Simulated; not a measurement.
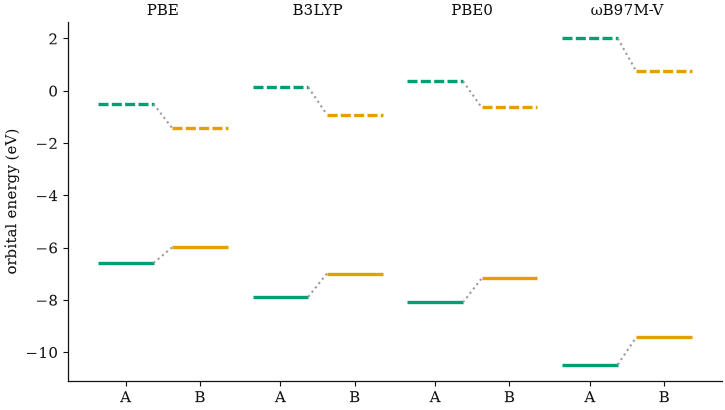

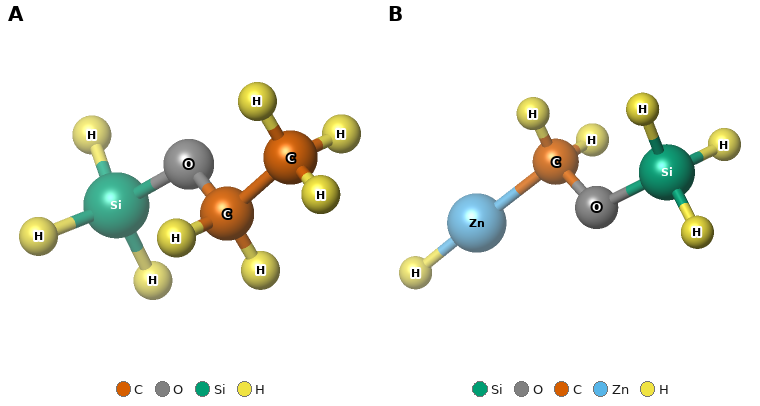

One change: A, C₂H₈OSi (SMILES CCO[SiH3]), becomes B, CH₆OSiZn (SMILES [SiH3]O[CH2][ZnH]). CH₃ on C is replaced by ZnH. HOMO (solid) and LUMO (dashed) computed in def2-TZVPP at PBE0-D4/def2-TZVP geometries, both minima by their frequencies, gas phase. Empty levels above zero depend strongly on the basis.

> What does the change do to HOMO and LUMO?

PBE: the HOMO rises by 0.60 eV, the LUMO falls by 0.92 eV, and the separation goes from 6.08 to 4.57 eV. B3LYP: the HOMO rises by 0.89 eV, the LUMO falls by 1.04 eV, and the separation goes from 8.02 to 6.09 eV. PBE0: the HOMO rises by 0.92 eV, the LUMO falls by 1.00 eV, and the separation goes from 8.46 to 6.54 eV. ωB97M-V: the HOMO rises by 1.05 eV, the LUMO falls by 1.26 eV, and the separation goes from 12.47 to 10.16 eV.

> Do the functionals agree on the effect?

They agree on the direction for both levels; the HOMO shift lies between 0.60 and 1.05 eV and the LUMO shift between −1.26 and −0.92 eV, while the separations themselves differ by up to 6.4 eV between functionals.

Caveats: one conformer of each flexible molecule.
